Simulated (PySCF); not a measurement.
## Geometry relaxation, with input and output: NH₃F₂

- system: NH₃F₂
- method: PBE0-D3(BJ)/def2-TZVPD geometry optimisation, gas phase (PySCF 2.14.0)

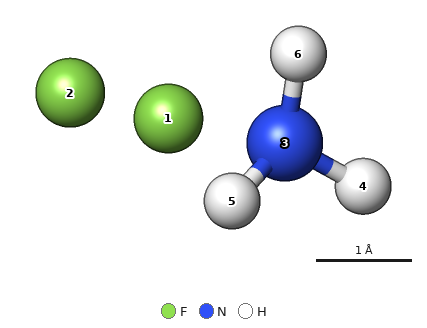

The starting structure (ball-and-stick view, seen at a tilt; atoms are numbered from 1 in the order of the input). Sticks are drawn by distance; a stretched bond gets none, so the picture shows separate pieces. Bond lengths as drawn: H–N 1.01 to 1.02 Å.

**Key numbers**

- outcome: converged
- total energy: −255.930041 hartree
- dipole moment: 3.00 D
- point group: Cs
- hardware: 1 CPU thread, shared host
- wall time: 72 s
- peak memory: 0.57 GiB

**Input file**
```
{"job": {"xc": "PBE0", "basis": "def2-TZVPD", "d3": "d3bj", "grid": 3, "kind": "geom", "shake": 0.01}, "charge": 0, "multiplicity": 1, "parts": [{"atoms": "0-1", "charge": 0, "multiplicity": 1}, {"atoms": "2-5", "charge": 0, "multiplicity": 1}]}
F      0.994687     0.184952     0.181264
F     -0.626484    -0.377900    -0.054874
N      2.839185     0.893787     0.436328
H      3.220067     0.980742    -0.505019
H      3.265483     0.149537     0.977687
H      2.693200     1.765435     0.928392
```

The first line tells a small driver script what to run in PySCF; the rest is the geometry in Å.

Launched with:
```bash
OMP_NUM_THREADS=1 python <driver script> task.json out
```

**The program's output**
```
step   0  E = -255.91717748  max force = 0.039246
step   1  E = -255.92676765  max force = 0.011186
step   2  E = -255.92813055  max force = 0.011700
step   3  E = -255.92937043  max force = 0.004218
step   4  E = -255.92981858  max force = 0.003540
step   5  E = -255.92997855  max force = 0.001676
step   6  E = -255.93002608  max force = 0.001187
step   7  E = -255.93003928  max force = 0.000451
step   8  E = -255.93004148  max force = 0.000132
optimisation converged
```

**Trajectory as extended XYZ (Å, eV, eV/Å), 9 frames, from step=0 to step=8**
```
6
Properties=species:S:1:pos:R:3:forces:R:3 step=0 energy=-6963.86111
F     0.9947    0.1850    0.1813   -1.3323  -0.3298  -0.2483
F    -0.6265   -0.3779   -0.0549    2.0181   0.6548   0.3103
N     2.8392    0.8938    0.4363   -0.3732  -0.4763  -0.3657
H     3.2201    0.9807   -0.5050   -0.2477   0.0395   0.4695
H     3.2655    0.1495    0.9777   -0.1296   0.2999  -0.0728
H     2.6932    1.7654    0.9284    0.0647  -0.1880  -0.0930
6
Properties=species:S:1:pos:R:3:forces:R:3 step=1 energy=-6964.12207
F     0.9036    0.2483    0.1304   -0.2357  -0.5752   0.1505
F    -0.4299   -0.4790    0.0363   -0.0496   0.2413  -0.1073
N     2.7609    0.9025    0.4059    0.0996   0.2616  -0.0062
H     3.1708    1.0061   -0.5084    0.0812   0.0427   0.0218
H     3.2014    0.1813    0.9560   -0.0048   0.0304  -0.0291
H     2.6740    1.7752    0.9034    0.1094  -0.0009  -0.0297
6
Properties=species:S:1:pos:R:3:forces:R:3 step=2 energy=-6964.15915
F     0.8738    0.0714    0.1883   -0.6017   0.0786  -0.1916
F    -0.5175   -0.4396   -0.0038    0.5789   0.0690   0.1302
N     2.8216    0.9811    0.3950   -0.2466  -0.3963   0.0810
H     3.2404    1.0740   -0.5154    0.0719   0.0502   0.0244
H     3.2270    0.2365    0.9415    0.1292   0.1549  -0.0393
H     2.7532    1.8484    0.9003    0.0682   0.0435  -0.0047
6
Properties=species:S:1:pos:R:3:forces:R:3 step=3 energy=-6964.19289
F     0.8260    0.0943    0.1674    0.0824   0.1435  -0.0299
F    -0.5034   -0.4495    0.0027   -0.2169  -0.1430  -0.0088
N     2.8219    0.9630    0.4022   -0.1894  -0.1189  -0.0204
H     3.2523    1.0693   -0.5018    0.0943   0.0391  -0.0033
H     3.2690    0.2460    0.9488    0.1483   0.0222   0.0403
H     2.7662    1.8358    0.9008    0.0813   0.0570   0.0221
6
Properties=species:S:1:pos:R:3:forces:R:3 step=4 energy=-6964.20509
F     0.7751    0.1250    0.1424   -0.1328  -0.1381   0.0146
F    -0.5336   -0.4814    0.0049    0.1268   0.1055  -0.0055
N     2.8427    0.9495    0.4136   -0.1821   0.0454  -0.0752
H     3.2873    1.0720   -0.4830    0.0600   0.0072  -0.0504
H     3.3392    0.2656    0.9604    0.0983  -0.0744   0.0747
H     2.8024    1.8293    0.9046    0.0298   0.0544   0.0417
6
Properties=species:S:1:pos:R:3:forces:R:3 step=5 energy=-6964.20944
F     0.7524    0.1050    0.1437    0.0495  -0.0183   0.0206
F    -0.5465   -0.4787   -0.0006   -0.0862  -0.0122  -0.0207
N     2.8485    0.9530    0.4145   -0.0258   0.0277  -0.0220
H     3.3052    1.0812   -0.4773    0.0213  -0.0008  -0.0241
H     3.3664    0.2811    0.9620    0.0340  -0.0212   0.0241
H     2.8227    1.8357    0.9049    0.0073   0.0249   0.0221
6
Properties=species:S:1:pos:R:3:forces:R:3 step=6 energy=-6964.21073
F     0.7390    0.0896    0.1459    0.0393   0.0036   0.0095
F    -0.5617   -0.4775   -0.0062   -0.0610  -0.0166  -0.0118
N     2.8579    0.9577    0.4160    0.0334   0.0126   0.0039
H     3.3184    1.0878   -0.4751   -0.0072  -0.0012   0.0066
H     3.3868    0.2921    0.9637   -0.0019   0.0078  -0.0043
H     2.8368    1.8420    0.9063   -0.0025  -0.0062  -0.0039
6
Properties=species:S:1:pos:R:3:forces:R:3 step=7 energy=-6964.21109
F     0.7315    0.0805    0.1471    0.0021   0.0010   0.0003
F    -0.5719   -0.4767   -0.0101   -0.0078  -0.0017  -0.0024
N     2.8658    0.9604    0.4178    0.0232   0.0015   0.0073
H     3.3251    1.0915   -0.4738   -0.0088  -0.0011   0.0049
H     3.4005    0.2989    0.9653   -0.0034   0.0072  -0.0048
H     2.8439    1.8455    0.9070   -0.0053  -0.0069  -0.0053
6
Properties=species:S:1:pos:R:3:forces:R:3 step=8 energy=-6964.21115
F     0.7277    0.0776    0.1472   -0.0002   0.0016  -0.0005
F    -0.5758   -0.4763   -0.0119    0.0004   0.0005  -0.0009
N     2.8700    0.9606    0.4194    0.0068  -0.0004   0.0027
H     3.3268    1.0924   -0.4733   -0.0050  -0.0013   0.0020
H     3.4082    0.3020    0.9665    0.0018   0.0034  -0.0011
H     2.8457    1.8462    0.9072   -0.0038  -0.0038  -0.0022
```

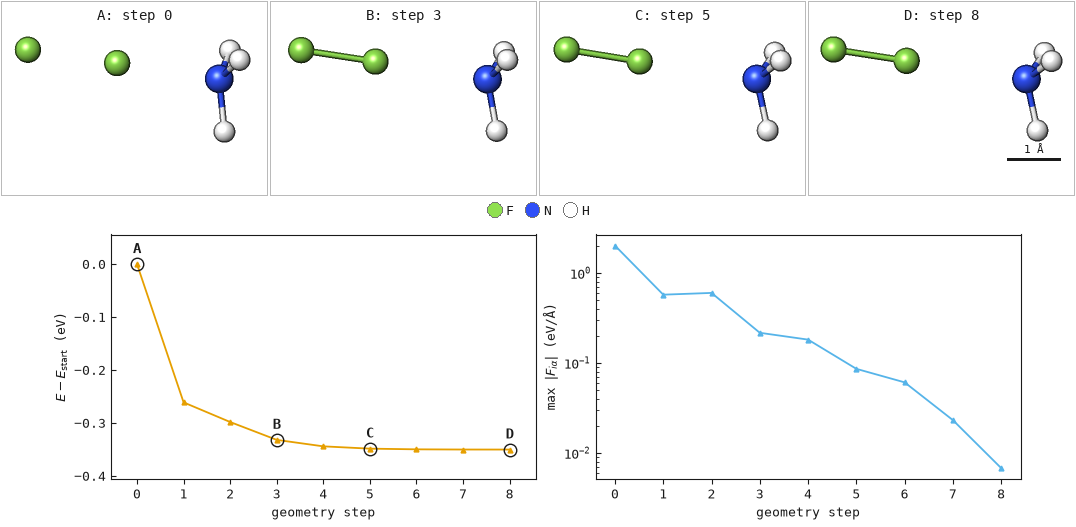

Frames of the relaxation (ball-and-stick view, seen at a tilt) above the curves, on which the letters mark them (steps are counted from 0).

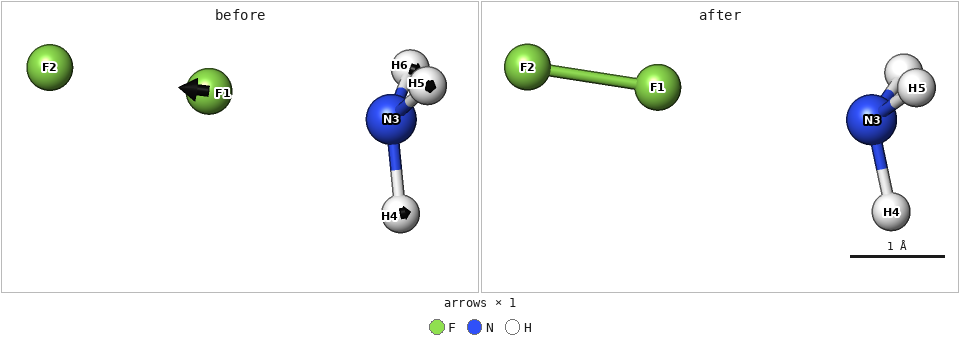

Before (left) and after (right) the relaxation, at one scale (ball-and-stick view, seen at a tilt). The black arrows give the displacements, at true length. F1 moves most after the best rigid fit: 0.34 Å. By element the largest moves are F 0.34 Å, H 0.15 Å, N 0.01 Å. Among the contacts that change: F1–F2 1.732 → 1.425 Å, N3–H4 1.019 → 1.011 Å. Among the angles that change: H5–N3–H6 115.7° → 108.8°, H4–N3–H6 115.4° → 108.8°, H4–N3–H5 113.5° → 108.8°. Over 8 geometry steps the energy falls by 0.350 eV. The largest force component goes from 2 to 0.0068 eV/Å. (Atoms are counted from 1 in the order of the input.)

Hardware used: one thread of Arm Neoverse N1. The machine was shared with other jobs.
